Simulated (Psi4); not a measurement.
# Run report: TlF, polarizability calculation

- system: TlF, SMILES [F][Tl]
- method: PBE/def2-SVP, RKS, core potentials def2 (Psi4 1.11)

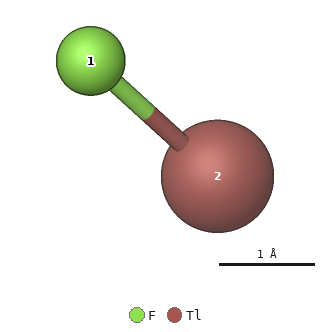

*The structure as given in the input (ball-and-stick view, seen at an oblique angle; atoms are numbered from 1 in the order of the input). Sticks mark near contacts.*

Bond lengths as drawn: F–Tl 2.08 Å.

## Summary

```tsv
quantity	value
outcome	converged
total energy	−272.264707 hartree
basis functions	40
HOMO	−6.29 eV
LUMO	−2.02 eV
dipole moment	3.18 D
hardware	1 thread of Intel Xeon @ 2.50GHz (Skylake/Cascade Lake), 16 GiB of memory available, shared host
wall time	32 s
peak memory	0.82 GiB
```

## Input (calc.dat)
```
memory 1.6 GB

molecule mol {
  0 1
  F      0.000000     0.000000     0.000000
  Tl     0.000000     0.000000     2.084438
  units angstrom
  symmetry c1
}

set globals {
  basis def2-SVP
  puream true
  scf_type pk
  dft_radial_points 250
  dft_spherical_points 1202
}

e, wfn = properties("pbe", properties=['dipole_polarizabilities'], return_wfn=True)
print_variables()
```

Command:
```bash
psi4 -n 1 calc.dat calc.out
```

## What the program printed
```
Psi4 1.11 release

   => Loading Basis Set <=

    Name: DEF2-SVP
    Role: ORBITAL
    Keyword: BASIS

    !!!  WARNING: ECP capability is in beta. Please check occupations closely.  !!!

         ---------------------------------------------------------
                                   SCF
                              RKS Reference
                        1 Threads,   1525 MiB Core
         ---------------------------------------------------------

  ==> Geometry <==

    Molecular point group: c1
    Full point group: C_inf_v

    Geometry (in Angstrom), charge = 0, multiplicity = 1:

       Center              X                  Y                   Z               Mass
    ------------   -----------------  -----------------  -----------------  -----------------
         F            0.000000000000     0.000000000000    -1.907626404944    18.998403162730
         TL           0.000000000000     0.000000000000     0.176811595056   204.974427800000

  Running in c1 symmetry.

  Rotational constants: A = ************  B =      0.22315  C =      0.22315 [cm^-1]
  Rotational constants: A = ************  B =   6689.87176  C =   6689.87176 [MHz]
  Nuclear repulsion =   47.981514833557057

  Charge       = 0
  Multiplicity = 1
  Electrons    = 30
  Nalpha       = 15
  Nbeta        = 15

  ==> Algorithm <==

  SCF Algorithm Type is PK.
  DIIS enabled.
  MOM disabled.
  Fractional occupation disabled.
  Guess Type is SAD.
  Energy threshold   = 1.00e-06
  Density threshold  = 1.00e-06
  Integral threshold = 1.00e-12

  ==> Primary Basis <==

  Basis Set: DEF2-SVP
    Blend: DEF2-SVP
    Number of shells: 16
    Number of basis functions: 40
    Number of Cartesian functions: 43
    Spherical Harmonics?: true
    Max angular momentum: 2

  Core potential: DEF2-SVP
    Number of shells: 4
    Number of ECP primitives: 26
    Number of ECP core electrons: 60
    Max angular momentum: 3

  ==> DFT Potential <==

   => LibXC <=

    Version 7.1.2

   => Composite Functional: PBE <=

    PBE GGA Exchange-Correlation Functional

    Deriv               =              1
    GGA                 =           TRUE
    Meta                =          FALSE

    Exchange Hybrid     =          FALSE
    MP2 Hybrid          =          FALSE

   => Exchange Functionals <=

    1.0000     XC_GGA_X_PBE

   => Correlation Functionals <=

    1.0000     XC_GGA_C_PBE

   => LibXC Density Thresholds  <==

    XC_GGA_C_PBE:  1.00E-12
    XC_GGA_X_PBE:  1.00E-15

   => Molecular Quadrature <=

    Radial Scheme          =       TREUTLER
    Pruning Scheme         =           NONE
    Nuclear Scheme         =       TREUTLER

    Blocking Scheme        =         OCTREE
    BS radius alpha        =              1
    Pruning alpha          =              1
    Radial Points          =            250
    Spherical Points       =           1202
    Total Points           =         550846
    Total Blocks           =           3977
    Max Points             =            256
    Max Functions          =             40
    Weights Tolerance      =       1.00E-15

  ==> Integral Setup <==

  Using in-core PK algorithm.
   Calculation information:
      Number of atoms:                   2
      Number of AO shells:              16
      Number of primitives:             35
      Number of atomic orbitals:        43
      Number of basis functions:        40

      Integral cutoff                 1.00e-12
      Number of threads:                 1

  Performing in-core PK
  Using 673220 doubles for integral storage.
  We computed 9281 shell quartets total.
  Whereas there are 9316 unique shell quartets.

  ==> DiskJK: Disk-Based J/K Matrices <==

    J tasked:                  Yes
    K tasked:                   No
    wK tasked:                  No
    Memory [MiB]:              589
    Schwarz Cutoff:          1E-12

  Cached 100.0% of DFT collocation blocks in 0.541 [GiB].

  Minimum eigenvalue in the overlap matrix is 3.6557350953E-02.
  Reciprocal condition number of the overlap matrix is 1.2331910170E-02.
    Using symmetric orthogonalization.

  ==> Pre-Iterations <==

  SCF Guess: Superposition of Atomic Densities via on-the-fly atomic UHF (no occupation information).

   -------------------------
    Irrep   Nso     Nmo
   -------------------------
     A         40      40
   -------------------------
    Total      40      40
   -------------------------

  ==> Iterations <==

                        Total Energy        Delta E     RMS |[F,P]|

   @RKS iter SAD:  -271.06527181974252   -2.71065e+02   0.00000e+00
   @RKS iter   1:  -272.10909871584931   -1.04383e+00   1.52191e-02 DIIS/ADIIS
   @RKS iter   2:  -264.69739479308561    7.41170e+00   7.60555e-02 DIIS/ADIIS
   @RKS iter   3:  -272.04493081291417   -7.34754e+00   1.94932e-02 DIIS/ADIIS
   @RKS iter   4:  -272.23862269230210   -1.93692e-01   6.27287e-03 DIIS/ADIIS
   @RKS iter   5:  -272.26376968716420   -2.51470e-02   1.01988e-03 DIIS/ADIIS
   @RKS iter   6:  -272.26469596824808   -9.26281e-04   8.62753e-05 DIIS
   @RKS iter   7:  -272.26470718794064   -1.12197e-05   1.47078e-05 DIIS
   @RKS iter   8:  -272.26470732576820   -1.37828e-07   1.05571e-05 DIIS
   @RKS iter   9:  -272.26470740172562   -7.59574e-08   1.01739e-06 DIIS
   @RKS iter  10:  -272.26470740248817   -7.62554e-10   3.69816e-08 DIIS
  Energy and wave function converged.

  ==> Post-Iterations <==

   Electrons on quadrature grid:
      Ntotal   =   30.0000000105 ; deviation = 1.045e-08

    Orbital Energies [Eh]
    ---------------------

    Doubly Occupied:

       1A    -24.148860     2A     -4.830782     3A     -2.844771
       4A     -2.844771     5A     -2.835356     6A     -0.919551
       7A     -0.575519     8A     -0.575519     9A     -0.567952
      10A     -0.567952    11A     -0.564132    12A     -0.363446
      13A     -0.246693    14A     -0.246693    15A     -0.231208

    Virtual:

      16A     -0.074307    17A     -0.074307    18A     -0.007528
      19A      0.135628    20A      0.163003    21A      0.163003
      22A      0.210342    23A      0.290731    24A      0.290731
      25A      0.325032    26A      0.325032    27A      0.394349
      28A      1.228768    29A      1.231948    30A      1.231948
      31A      1.577926    32A      3.076294    33A      3.076294
      34A      3.081230    35A      3.081230    36A      3.105908
      37A     18.681320    38A     18.681320    39A     19.096840
      40A     56.718192

    Final Occupation by Irrep:
              A
    DOCC [    15 ]
    NA   [    15 ]
    NB   [    15 ]

  @RKS Final Energy:  -272.26470740248817

   => Energetics <=

    Nuclear Repulsion Energy =             47.9815148335570569
    One-Electron Energy =                -537.8884700679654998
    Two-Electron Energy =                 243.0301072095570305
    DFT Exchange-Correlation Energy =     -25.3878593776367794
    Empirical Dispersion Energy =           0.0000000000000000
    VV10 Nonlocal Energy =                  0.0000000000000000
    Total Energy =                       -272.2647074024881704

Computation Completed

Properties will be evaluated at   0.000000,   0.000000,   0.000000 [a0]

Properties computed using the PBE density matrix

 Multipole Moments:

 ------------------------------------------------------------------------------------
     Multipole            Electronic (a.u.)      Nuclear  (a.u.)        Total (a.u.)
 ------------------------------------------------------------------------------------

 L = 1.  Multiply by 2.5417464519 to convert [e a0] to [Debye]
 Dipole X            :          0.0000000            0.0000000            0.0000000
 Dipole Y            :          0.0000000            0.0000000            0.0000000
 Dipole Z            :         26.6767858          -25.4273878            1.2493980
 Magnitude           :                                                    1.2493980

 ------------------------------------------------------------------------------------

         ---------------------------------------------------------
                       CPSCF Linear Response Solver
         ---------------------------------------------------------

   ==> Requested Responses <==

    Dipole polarizabilities

   ==> Coupled-Perturbed RKS Solver <==

    Maxiter             =         100
    Convergence         =   1.000E-06
    Number of equations =           3
   -----------------------------------------------------
     Iter   Residual RMS      Max RMS  Remain  Time [s]
   -----------------------------------------------------
    Guess      3.499e+00    4.529e+00       3         2
        1      1.118e+00    2.205e+00       3         4
        2      1.556e-01    3.951e-01       3         6
        3      2.784e-02    7.817e-02       3         8
        4      4.877e-03    1.392e-02       3        11
        5      8.294e-04    2.460e-03       3        13
        6      7.750e-05    2.318e-04       1        15
        7      4.546e-06    1.296e-05       1        16
        8      3.897e-07    4.895e-07       0        18
   -----------------------------------------------------

    Solver has converged.

   ==> Response Properties <==

    => Dipole polarizabilities <=

              X          Y          Z
    ----- ---------- ---------- ----------
      X     28.22013   -0.00000   -0.00000
      Y     -0.00000   28.22013   -0.00000
      Z     -0.00000   -0.00000   37.92951

	total time  =         30 seconds =       0.50 minutes

  Variable Map:
  ----------------------------------------------------------------------------
  "CURRENT ENERGY"              =>    -272.264707402488
  "CURRENT REFERENCE ENERGY"    =>    -272.264707402488
  "DD SOLVATION ENERGY"         =>       0.000000000000
  "DFT FUNCTIONAL TOTAL ENERGY" =>    -272.264707402488
  "DFT TOTAL ENERGY"            =>    -272.264707402488
  "DFT VV10 ENERGY"             =>       0.000000000000
  "DFT XC ENERGY"               =>     -25.387859377637
  "DIPOLE POLARIZABILITY XX"    =>      28.220126133052
  "DIPOLE POLARIZABILITY XY"    =>      -0.000000000000
  "DIPOLE POLARIZABILITY XZ"    =>      -0.000000000147
  "DIPOLE POLARIZABILITY YX"    =>      -0.000000000000
  "DIPOLE POLARIZABILITY YY"    =>      28.220126132801
  "DIPOLE POLARIZABILITY YZ"    =>      -0.000000001309
  "DIPOLE POLARIZABILITY ZX"    =>      -0.000000028673
  "DIPOLE POLARIZABILITY ZY"    =>      -0.000000256207
  "DIPOLE POLARIZABILITY ZZ"    =>      37.929506795598
  "GRID ELECTRONS ALPHA"        =>      15.000000005225
  "GRID ELECTRONS BETA"         =>      15.000000005225
  "GRID ELECTRONS TOTAL"        =>      30.000000010451
  "NUCLEAR REPULSION ENERGY"    =>      47.981514833557
  "ONE-ELECTRON ENERGY"         =>    -537.888470067965
  "PCM POLARIZATION ENERGY"     =>       0.000000000000
  "PE ENERGY"                   =>       0.000000000000
  "SCF ITERATION ENERGY"        =>    -272.264707402488
  "SCF ITERATIONS"              =>      10.000000000000
  "SCF TOTAL ENERGY"            =>    -272.264707402488
  "TWO-ELECTRON ENERGY"         =>     243.030107209557
  "XC GRID RADIAL POINTS"       =>     250.000000000000
  "XC GRID SPHERICAL POINTS"    =>    1202.000000000000
  "XC GRID TOTAL POINTS"        =>  550846.000000000000

  Array Variable Map:
  ----------------------------------------------------------------------------
  "PBE DIPOLE"                  =>       0.000000000394 ... 1.249397956359 1 by 3
  "SCF DIPOLE"                  =>       0.000000000394 ... 1.249397956359 1 by 3
  "SCF TOTAL ENERGIES"          =>    -271.065271819743 ... -272.264707402488 1 by 11

    Psi4 run time: 0:00:30.06
```

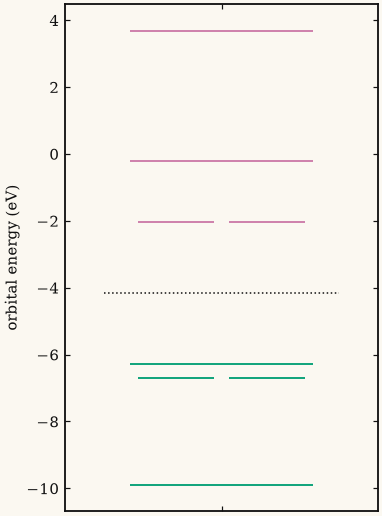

*Orbital energies near the frontier; the dotted line parts filled from empty levels, and levels within 0.02 eV of each other stand side by side.*

Highest filled −6.29 eV, lowest empty −2.02 eV, 4.27 eV apart.
